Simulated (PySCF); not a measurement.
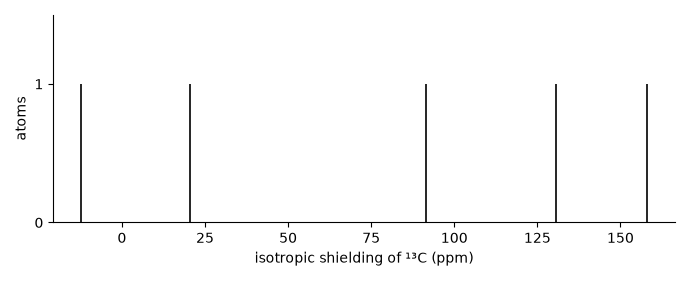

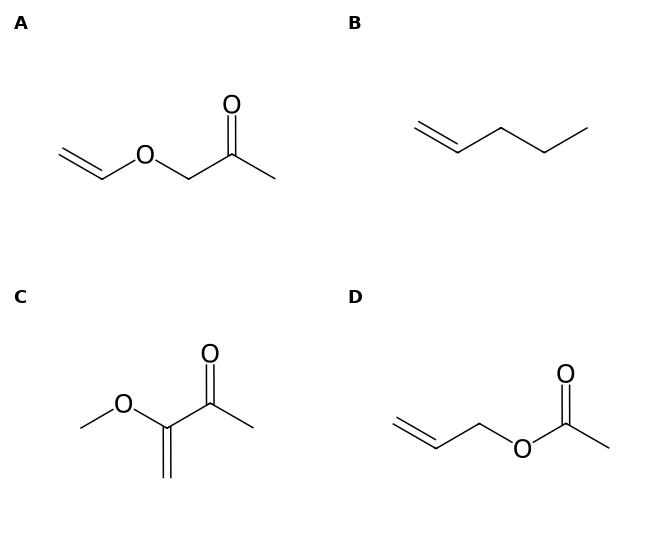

The sticks are computed shieldings of one of the molecules, for one fixed geometry (GFN2-xTB) with near-equal lines merged to their mean. Low shielding means a high chemical shift. Method: GIAO PBE0/pcSseg-1 NMR shielding, non-relativistic, gas phase (PySCF 2.14.0).

Question: Match the spectrum to a structure.

Answer: C, `C=C(OC)C(C)=O`. Its 5 C atoms give lines at −12.2, 20.5, 91.5, 130.5, 157.9 ppm.

Cost: 4 timed runs behind this (PBE0/pcSseg-1 NMR shielding; inputs of 15 atoms) took 12 to 17 s of wall time each, on one thread (processor not recorded).
